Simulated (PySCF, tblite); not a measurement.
# C₈H₁₀: protonation

Wanted: protonation for C₈H₁₀ (`Cc1ccc(C)cc1`).

Programs: tblite 0.8.0 and PySCF 2.14.0, with routines of our own; each step states its level. All values are computed. Atoms count from 0.

## 1. The system as given

18 atoms, charge 0, multiplicity 1; geometry from: start built from the parent or by distance geometry.

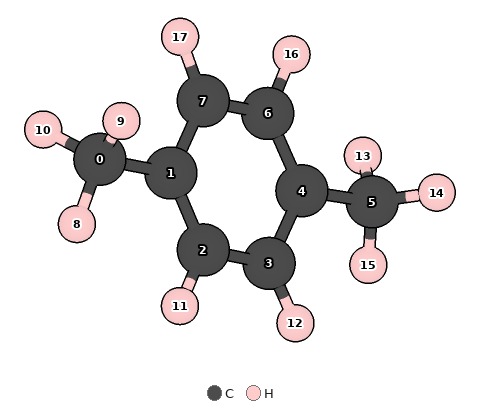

The starting geometry (carbon dark grey, hydrogen pink).

## 2. Optimising the geometry with GFN2-xTB

The job: settings as JSON, then the geometry in Å.

```
{"job": {"kind": "relax", "xc": "GFN2-xTB", "basis": "xTB"}, "charge": 0, "multiplicity": 1}
C      2.915200     0.097700     0.110600
C      1.402200     0.073500     0.021800
C      0.712000     0.527700    -1.031900
C     -0.686600     0.515000    -1.124100
C     -1.401100    -0.032500    -0.036200
C     -2.911600    -0.087100    -0.091200
C     -0.678800    -0.492400     1.019500
C      0.709600    -0.455700     1.107100
H      3.296900     0.434800    -0.885300
H      3.276400     0.754400     0.928600
H      3.310000    -0.940600     0.218400
H      1.220600     0.945300    -1.870100
H     -1.239000     0.875400    -1.939800
H     -3.279500    -1.027300     0.394600
H     -3.383700     0.786200     0.398100
H     -3.268300    -0.172100    -1.128100
H     -1.190100    -0.923100     1.901300
H      1.178300    -0.866700     1.983500
```

Command:

```bash
$ OMP_NUM_THREADS=1 python redox_run.py task.json out
```

This one command runs all jobs of the session in turn.

Log:

```text
step      E/eV     max force
  0    -604.33980    3.106
  1    -604.50686    1.981
  2    -604.59871    0.558
  3    -604.62380    0.316
  4    -604.64238    0.409
  5    -604.65321    0.238
  6    -604.65682    0.114
  7    -604.65799    0.079
  8    -604.65886    0.073
  9    -604.65967    0.065
 10    -604.66023    0.051
 11    -604.66059    0.048
 12    -604.66087    0.045
 13    -604.66110    0.042
 14    -604.66124    0.025
 15    -604.66135    0.026
 16    -604.66147    0.031
 17    -604.66159    0.033
 18    -604.66169    0.022
 19    -604.66175    0.021
 20    -604.66182    0.021
 21    -604.66191    0.027
 22    -604.66201    0.027
 23    -604.66210    0.020
 24    -604.66217    0.022
 25    -604.66225    0.027
 26    -604.66235    0.025
 27    -604.66245    0.026
 28    -604.66253    0.019
 29    -604.66257    0.015
 30    -604.66260    0.016
 31    -604.66264    0.016
 32    -604.66269    0.015
 33    -604.66273    0.016
 34    -604.66278    0.019
 35    -604.66283    0.020
 36    -604.66289    0.021
 37    -604.66295    0.017
 38    -604.66299    0.013
 39    -604.66301    0.010
 40    -604.66303    0.009
```

Hardware: 1 thread of Intel Xeon at 2.70GHz, shared host.

The steps of the relaxation: (not every step is listed)

| step | energy from step 0 (eV) | largest force (eV/Å) |
| --- | --- | --- |
| 0 | 0.0000 | 3.1058 |
| 1 | -0.1671 | 1.9814 |
| 2 | -0.2589 | 0.5579 |
| 3 | -0.2840 | 0.3162 |
| 4 | -0.3026 | 0.4088 |
| 5 | -0.3134 | 0.2385 |
| 6 | -0.3170 | 0.1142 |
| 7 | -0.3182 | 0.0792 |
| 8 | -0.3191 | 0.0731 |
| 10 | -0.3204 | 0.0507 |
| 12 | -0.3211 | 0.0449 |
| 14 | -0.3214 | 0.0250 |
| 16 | -0.3217 | 0.0307 |
| 18 | -0.3219 | 0.0224 |
| 20 | -0.3220 | 0.0211 |
| 22 | -0.3222 | 0.0275 |
| 24 | -0.3224 | 0.0218 |
| 26 | -0.3225 | 0.0255 |
| 28 | -0.3227 | 0.0192 |
| 30 | -0.3228 | 0.0155 |
| 32 | -0.3229 | 0.0148 |
| 34 | -0.3230 | 0.0193 |
| 35 | -0.3230 | 0.0197 |
| 36 | -0.3231 | 0.0211 |
| 37 | -0.3232 | 0.0169 |
| 38 | -0.3232 | 0.0133 |
| 39 | -0.3232 | 0.0100 |
| 40 | -0.3232 | 0.0091 |

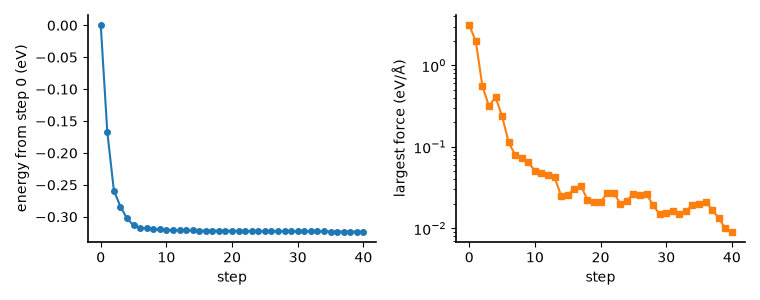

Energy and force, step by step.

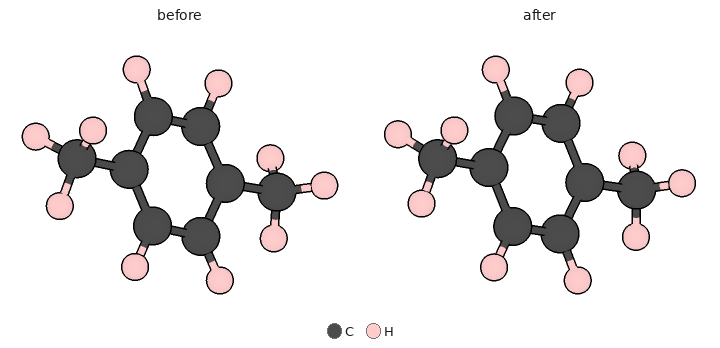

The geometry before (left) and after (right).

Close pairs (by a distance rule), those that changed most:

| bond | before (Å) | after (Å) | change (Å) |
| --- | --- | --- | --- |
| C1–C2 | 1.339 | 1.387 | +0.048 |
| C5–H13 | 1.120 | 1.088 | -0.033 |
| C3–H12 | 1.049 | 1.081 | +0.032 |
| C0–H8 | 1.119 | 1.087 | -0.031 |
| C4–C6 | 1.359 | 1.390 | +0.030 |
| C0–H10 | 1.116 | 1.090 | -0.027 |
| C6–H16 | 1.107 | 1.081 | -0.025 |
| C3–C4 | 1.412 | 1.388 | -0.024 |

The next job starts from the end point, and lists it.

## 3. Harmonic vibrations with GFN2-xTB

The job: settings as JSON, then the geometry in Å.

```
{"job": {"kind": "ir", "xc": "GFN2-xTB", "basis": "xTB"}, "charge": 0, "multiplicity": 1}
C      2.898696     0.101977     0.086393
C      1.401268     0.053729     0.028824
C      0.701895     0.531578    -1.069921
C     -0.680533     0.477662    -1.108842
C     -1.402999    -0.054930    -0.050541
C     -2.900932    -0.098799    -0.079870
C     -0.702231    -0.532677     1.050421
C      0.677358    -0.479420     1.089212
H      3.312131     0.489226    -0.841533
H      3.226597     0.741548     0.905846
H      3.304801    -0.893953     0.260246
H      1.243113     0.947982    -1.908381
H     -1.204652     0.852432    -1.976991
H     -3.271683    -0.977477     0.443408
H     -3.311049     0.783188     0.413653
H     -3.269203    -0.115333    -1.102843
H     -1.245191    -0.955105     1.884444
H      1.205096    -0.858993     1.953163
```

Log:

```text
mode    cm-1     km/mol
  1     -31.1      0.43
  2      30.8      0.37
  3     127.8      0.82
  4     283.6      0.71
  5     308.7      0.00
  6     373.3      0.01
  7     377.8      0.01
  8     446.2      0.16
  9     466.6      4.60
 10     614.3      0.00
 11     655.9      0.02
 12     746.9      1.89
 13     788.6     12.58
 14     863.7      0.09
 15     874.6      0.01
 16     914.5      0.01
 17     928.4      0.01
 18     999.2      6.48
 19    1019.0      0.76
 20    1022.1      3.94
 21    1031.1      1.74
 22    1035.2     18.38
 23    1148.6      1.22
 24    1203.8      0.00
 25    1223.1     22.59
 26    1273.9      0.23
 27    1287.7      0.26
 28    1327.0      0.77
 29    1404.4      0.87
 30    1405.4      6.57
 31    1416.7      2.42
 32    1483.0      2.69
 33    1484.3      3.40
 34    1485.1      3.60
 35    1490.4      6.27
 36    1509.8     28.36
 37    1588.8      0.44
 38    1618.3      0.02
 39    2994.0     30.76
 40    3001.0     31.13
 41    3015.0     28.23
 42    3033.2     24.61
 43    3038.9     25.39
 44    3042.5     23.03
 45    3062.2     12.25
 46    3064.8     38.81
 47    3074.7    131.94
 48    3077.5     12.23
ZPE 398.918  H(298)-E 423.170  G(298)-E 313.415 kJ/mol  S 368.12 J/(mol K)
```

Which atoms move in the most intense modes:

| cm⁻¹ | km/mol | atoms |
| --- | --- | --- |
| 1510 | 28.4 | C4 18 %, C1 18 %, C6 11 %, C7 11 % |
| 2994 | 30.8 | H14 90 % |
| 3001 | 31.1 | H9 67 %, H10 25 % |
| 3015 | 28.2 | H10 68 %, H9 26 % |
| 3033 | 24.6 | H13 90 % |
| 3039 | 25.4 | H15 91 % |
| 3065 | 38.8 | H16 42 %, H17 41 % |
| 3075 | 131.9 | H12 45 %, H11 27 %, H17 11 % |

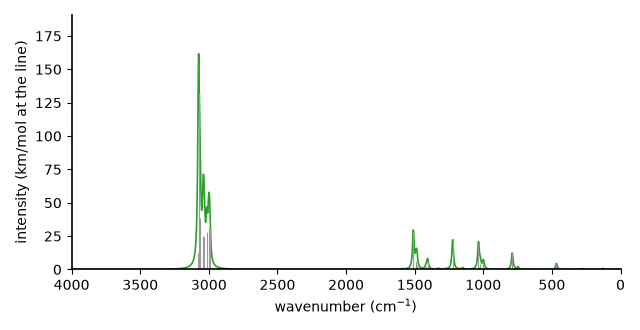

The infrared spectrum from these modes, unscaled. Lines are broadened to a width of 14 cm⁻¹ (Lorentzian).

## 4. Relaxing the molecule at PBE0-D3(BJ)/def2-SVP

Settings changed since step 3:

```diff
@@ -1,2 +1,2 @@
-{"job": {"kind": "ir", "xc": "GFN2-xTB", "basis": "xTB"}, "charge": 0, "multiplicity": 1}
+{"job": {"xc": "PBE0", "basis": "def2-SVP", "d3": "d3bj", "grid": 1, "kind": "geom"}, "charge": 0, "multiplicity": 1}
 C      2.898696     0.101977     0.086393
```

Log:

```text
step   0  E = -310.29774411  max force = 0.010196
step   1  E = -310.29954233  max force = 0.001746
step   2  E = -310.29956071  max force = 0.000197
step   3  E = -310.29956087  max force = 0.000027
optimisation converged
```

It took 76 s on 1 thread of Intel Xeon at 2.70GHz, shared host; peak memory 0.67 GiB.

The steps of the relaxation:

| step | energy from step 0 (eV) | largest force component (eV/Å) |
| --- | --- | --- |
| 0 | 0.0000 | 0.5243 |
| 1 | -0.0489 | 0.0898 |
| 2 | -0.0494 | 0.0101 |
| 3 | -0.0494 | 0.0014 |

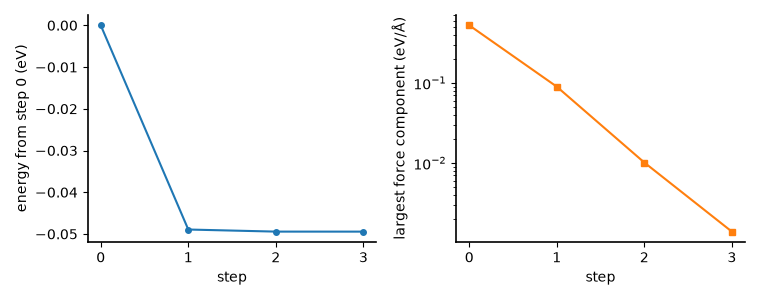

Energy and force, step by step.

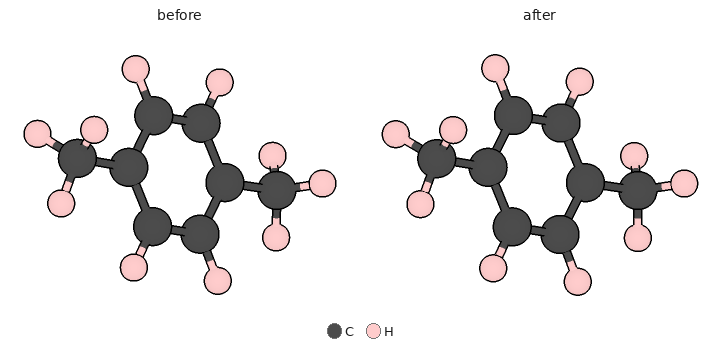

The geometry before (left) and after (right).

Close pairs (by a distance rule), those that changed most:

| bond | before (Å) | after (Å) | change (Å) |
| --- | --- | --- | --- |
| C7–H17 | 1.081 | 1.094 | +0.013 |
| C6–H16 | 1.081 | 1.094 | +0.013 |
| C3–H12 | 1.081 | 1.094 | +0.013 |
| C5–H14 | 1.091 | 1.103 | +0.012 |
| C2–H11 | 1.081 | 1.094 | +0.012 |
| C5–H13 | 1.088 | 1.100 | +0.012 |
| C5–H15 | 1.087 | 1.100 | +0.012 |
| C0–H9 | 1.090 | 1.102 | +0.012 |

The next job starts from the end point, and lists it.

| at the end point | value |
| --- | --- |
| point group (found at 0.08 Å tolerance) | C1 |
| rotational constants (GHz, main isotopes) | 5.393, 1.432, 1.148 |
| dipole moment (D) | 0.10 |

## 5. Harmonic vibrations (C8H10): PBE0-D3(BJ)/def2-SVP

The job: settings as JSON, then the geometry in Å.

```
{"job": {"xc": "PBE0", "basis": "def2-SVP", "d3": "d3bj", "grid": 2, "kind": "hessian"}, "charge": 0, "multiplicity": 1}
C      2.918519     0.107305     0.082174
C      1.418981     0.049911     0.030002
C      0.706041     0.525304    -1.073837
C     -0.686429     0.470721    -1.113273
C     -1.420662    -0.059966    -0.049190
C     -2.921580    -0.091133    -0.074241
C     -0.705882    -0.540478     1.055523
C      0.683273    -0.486106     1.094771
H      3.339272     0.501908    -0.853394
H      3.265123     0.753935     0.904553
H      3.352526    -0.890727     0.252609
H      1.251683     0.944173    -1.924233
H     -1.213655     0.847625    -1.994478
H     -3.315680    -0.975653     0.447818
H     -3.345038     0.796708     0.425129
H     -3.307956    -0.102189    -1.103724
H     -1.251263    -0.968943     1.901567
H      1.211375    -0.872725     1.971508
```

Log:

```text
coarse grid: 14888 points
cycle   1  E = -310.2116264799  dE =  1.003e+00  |g| = 3.674e-01  |ddm| = 4.776e+00
cycle   2  E = -310.2169738809  dE = -5.347e-03  |g| = 3.574e-01  |ddm| = 1.034e+00
cycle   3  E = -310.2528570102  dE = -3.588e-02  |g| = 1.582e-02  |ddm| = 4.926e-01
cycle   4  E = -310.2528826555  dE = -2.565e-05  |g| = 1.288e-02  |ddm| = 4.448e-02
cycle   5  E = -310.2529213589  dE = -3.870e-05  |g| = 2.560e-03  |ddm| = 1.633e-02
cycle   6  E = -310.2529227981  dE = -1.439e-06  |g| = 9.114e-04  |ddm| = 3.392e-03
final grid: 143384 points
cycle   7  E = -310.2995504576  dE = -3.082e-05  |g| = 7.410e-03  |ddm| = 4.687e-02
cycle   8  E = -310.2995494781  dE =  9.795e-07  |g| = 7.729e-03  |ddm| = 1.976e-02
cycle   9  E = -310.2995661860  dE = -1.671e-05  |g| = 9.453e-04  |ddm| = 1.060e-02
cycle  10  E = -310.2995664331  dE = -2.471e-07  |g| = 2.011e-04  |ddm| = 1.341e-03
cycle  11  E = -310.2995664442  dE = -1.103e-08  |g| = 5.648e-05  |ddm| = 3.339e-04
cycle  12  E = -310.2995664449  dE = -7.228e-10  |g| = 1.890e-05  |ddm| = 7.888e-05
cycle  13  E = -310.2995664450  dE = -8.390e-11  |g| = 3.759e-06  |ddm| = 2.162e-05
converged SCF energy = -310.2995664450

mode    cm-1
  1     -15.8
  2      20.5
  3     138.3
  4     289.1
  5     313.7
  6     388.2
  7     420.7
  8     465.9
  9     502.7
 10     656.9
 11     730.7
 12     745.7
 13     817.0
 14     854.3
 15     859.2
 16     967.2
 17     982.2
 18     997.5
 19    1011.5
 20    1037.7
 21    1050.6
 22    1051.4
 23    1135.5
 24    1196.0
 25    1246.7
 26    1262.2
 27    1320.5
 28    1379.6
 29    1392.3
 30    1394.2
 31    1443.4
 32    1454.6
 33    1456.2
 34    1458.4
 35    1482.5
 36    1569.9
 37    1657.4
 38    1709.7
 39    3051.0
 40    3052.7
 41    3134.0
 42    3134.2
 43    3162.8
 44    3163.3
 45    3186.8
 46    3189.5
 47    3203.3
 48    3206.8
ZPE 408.885  H(298)-E 432.722  G(298)-E 322.579 kJ/mol  S 369.42 J/(mol K)
```

It took 16 min on 1 thread of Intel Xeon at 2.70GHz, shared host; peak memory 2.3 GiB.

Zero-point energy 408.88 kJ/mol (xTB gave 398.92). The log holds an imaginary mode, so this geometry is no minimum and the value is not that of one.

## 6. Single point (C8H10): wB97X-D3(BJ)/def2-TZVP

Geometry: PBE0-D3(BJ)/def2-SVP.

Settings changed since step 5:

```diff
@@ -1,2 +1,2 @@
-{"job": {"xc": "PBE0", "basis": "def2-SVP", "d3": "d3bj", "grid": 2, "kind": "hessian"}, "charge": 0, "multiplicity": 1}
+{"job": {"kind": "sp", "xc": "wB97X", "basis": "def2-TZVP", "d3": "d3bj", "grid": 2}, "charge": 0, "multiplicity": 1}
 C      2.918519     0.107305     0.082174
```

Log:

```text
coarse grid: 14888 points
cycle   1  E = -311.1538631103  dE =  1.550e+00  |g| = 2.706e-01  |ddm| = 3.369e+00
cycle   2  E = -311.1756692008  dE = -2.181e-02  |g| = 1.107e-01  |ddm| = 5.243e-01
cycle   3  E = -311.1785793652  dE = -2.910e-03  |g| = 4.309e-02  |ddm| = 1.754e-01
cycle   4  E = -311.1790799604  dE = -5.006e-04  |g| = 6.751e-03  |ddm| = 7.052e-02
cycle   5  E = -311.1790910280  dE = -1.107e-05  |g| = 2.402e-03  |ddm| = 1.165e-02
cycle   6  E = -311.1790927215  dE = -1.693e-06  |g| = 4.293e-04  |ddm| = 5.004e-03
final grid: 143384 points
cycle   7  E = -311.1526332858  dE = -6.049e-05  |g| = 2.843e-03  |ddm| = 7.923e-02
cycle   8  E = -311.1526348521  dE = -1.566e-06  |g| = 1.570e-03  |ddm| = 8.037e-03
cycle   9  E = -311.1526354243  dE = -5.722e-07  |g| = 2.755e-04  |ddm| = 1.740e-03
cycle  10  E = -311.1526354468  dE = -2.252e-08  |g| = 1.206e-04  |ddm| = 8.126e-04
cycle  11  E = -311.1526354503  dE = -3.510e-09  |g| = 2.247e-05  |ddm| = 1.305e-04
converged SCF energy = -311.1526354503
```

Run time: 42 s. Hardware: 1 thread of Intel Xeon at 2.70GHz, shared host; peak memory 1.5 GiB.

## 7. Relaxing the molecule with GFN2-xTB

This step treats C8H11+, `CC1=CC[C+](C)C=C1`.

The job: settings as JSON, then the geometry in Å.

```
{"job": {"kind": "relax", "xc": "GFN2-xTB", "basis": "xTB"}, "charge": 1, "multiplicity": 1}
C      2.934800     0.101200     0.076900
C      1.408300     0.058600     0.007000
C      0.723500     0.517700    -1.070600
C     -0.688900     0.485300    -1.133900
C     -1.423900    -0.063800    -0.037900
C     -2.932600    -0.092900    -0.083000
C     -0.705500    -0.534600     1.044500
C      0.694700    -0.477100     1.099800
H      3.348300     0.495100    -0.854600
H      3.255800     0.751300     0.909900
H      3.345600    -0.894700     0.245700
H      1.243200     0.937500    -1.924400
H     -1.224800     0.850000    -1.977900
H     -3.308300    -0.977600     0.438900
H     -3.352500     0.813600     0.425600
H     -3.314300    -0.100300    -1.082700
H     -1.250100    -0.962800     1.904600
H      1.207900    -0.884200     1.968000
H      0.773000     1.491300    -0.621600
```

Log:

```text
step      E/eV     max force
  0    -605.19389    5.822
  1    -605.63450    2.358
  2    -605.78873    1.355
  3    -605.92656    1.021
  4    -605.98700    0.997
  5    -606.04082    0.720
  6    -606.06837    0.453
  7    -606.08537    0.463
  8    -606.10301    0.440
  9    -606.11862    0.401
 10    -606.13088    0.335
 11    -606.14316    0.283
 12    -606.15591    0.320
 13    -606.16655    0.237
 14    -606.17422    0.198
 15    -606.17996    0.173
 16    -606.18498    0.151
 17    -606.18969    0.173
 18    -606.19402    0.159
 19    -606.19808    0.182
 20    -606.20215    0.165
 21    -606.20619    0.178
 22    -606.20998    0.159
 23    -606.21353    0.155
 24    -606.21714    0.131
 25    -606.22062    0.154
 26    -606.22402    0.132
 27    -606.22695    0.125
 28    -606.22960    0.116
 29    -606.23151    0.097
 30    -606.23363    0.110
 31    -606.23521    0.095
 32    -606.23638    0.089
 33    -606.23708    0.067
 34    -606.23764    0.073
 35    -606.23814    0.051
 36    -606.23858    0.048
 37    -606.23896    0.063
 38    -606.23934    0.059
 39    -606.23969    0.057
 40    -606.23996    0.031
 41    -606.24015    0.027
 42    -606.24034    0.034
 43    -606.24058    0.048
 44    -606.24085    0.046
 45    -606.24107    0.041
 46    -606.24125    0.030
 47    -606.24143    0.042
 48    -606.24167    0.055
 49    -606.24198    0.058
 50    -606.24239    0.049
 51    -606.24286    0.052
 52    -606.24332    0.048
 53    -606.24363    0.032
 54    -606.24382    0.034
 55    -606.24396    0.029
 56    -606.24412    0.040
 57    -606.24433    0.046
 58    -606.24453    0.034
 59    -606.24472    0.035
 60    -606.24495    0.043
 61    -606.24530    0.053
 62    -606.24577    0.062
 63    -606.24623    0.049
 64    -606.24657    0.036
 65    -606.24682    0.031
 66    -606.24704    0.035
 67    -606.24726    0.033
 68    -606.24745    0.030
 69    -606.24757    0.024
 70    -606.24764    0.016
 71    -606.24769    0.013
 72    -606.24774    0.016
 73    -606.24778    0.016
 74    -606.24781    0.017
 75    -606.24784    0.018
 76    -606.24787    0.018
 77    -606.24791    0.016
 78    -606.24796    0.018
 79    -606.24801    0.022
 80    -606.24807    0.024
 81    -606.24816    0.024
 82    -606.24829    0.029
 83    -606.24848    0.034
 84    -606.24875    0.040
 85    -606.24906    0.043
 86    -606.24939    0.037
 87    -606.24968    0.047
 88    -606.24987    0.028
 89    -606.25004    0.074
 90    -606.25030    0.041
 91    -606.25071    0.023
 92    -606.25103    0.033
 93    -606.25124    0.032
 94    -606.25138    0.028
 95    -606.25151    0.035
 96    -606.25170    0.033
 97    -606.25198    0.030
 98    -606.25213    0.031
 99    -606.25224    0.029
100    -606.25236    0.027
101    -606.25245    0.031
102    -606.25253    0.013
103    -606.25256    0.008
```

Relaxation path: (not every step is listed)

| step | energy from step 0 (eV) | largest force (eV/Å) |
| --- | --- | --- |
| 0 | 0.0000 | 5.8224 |
| 1 | -0.4406 | 2.3581 |
| 2 | -0.5948 | 1.3554 |
| 3 | -0.7327 | 1.0209 |
| 4 | -0.7931 | 0.9974 |
| 5 | -0.8469 | 0.7197 |
| 6 | -0.8745 | 0.4530 |
| 7 | -0.8915 | 0.4627 |
| 8 | -0.9091 | 0.4402 |
| 17 | -0.9958 | 0.1731 |
| 26 | -1.0301 | 0.1318 |
| 35 | -1.0443 | 0.0509 |
| 44 | -1.0470 | 0.0460 |
| 53 | -1.0497 | 0.0320 |
| 62 | -1.0519 | 0.0622 |
| 71 | -1.0538 | 0.0133 |
| 80 | -1.0542 | 0.0236 |
| 89 | -1.0562 | 0.0736 |
| 98 | -1.0582 | 0.0312 |
| 99 | -1.0584 | 0.0294 |
| 100 | -1.0585 | 0.0271 |
| 101 | -1.0586 | 0.0306 |
| 102 | -1.0586 | 0.0133 |
| 103 | -1.0587 | 0.0082 |

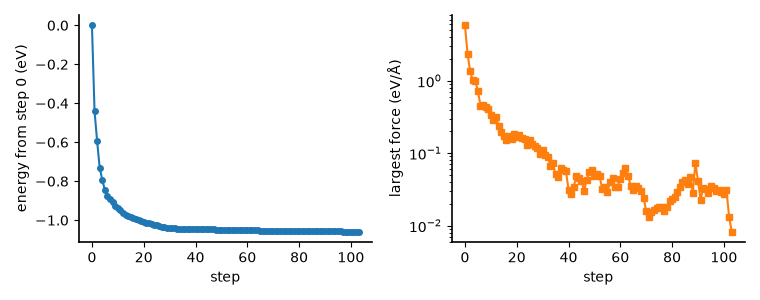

Energy and force, step by step.

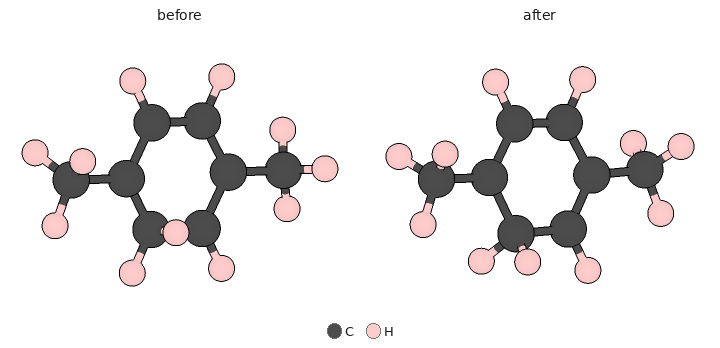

Before and after, at one scale.

Distances of close pairs at the start and the end, largest changes first:

| bond | before (Å) | after (Å) | change (Å) |
| --- | --- | --- | --- |
| C1–C2 | 1.357 | 1.467 | +0.110 |
| C3–C4 | 1.429 | 1.367 | -0.062 |
| C0–C1 | 1.529 | 1.473 | -0.056 |
| C2–C3 | 1.414 | 1.465 | +0.051 |
| C4–C6 | 1.382 | 1.414 | +0.032 |
| C5–H14 | 1.121 | 1.089 | -0.032 |
| C2–H18 | 1.073 | 1.102 | +0.028 |
| C1–C7 | 1.411 | 1.384 | -0.026 |

The final coordinates are the input of the step that follows.

[end of part 1 of 3]
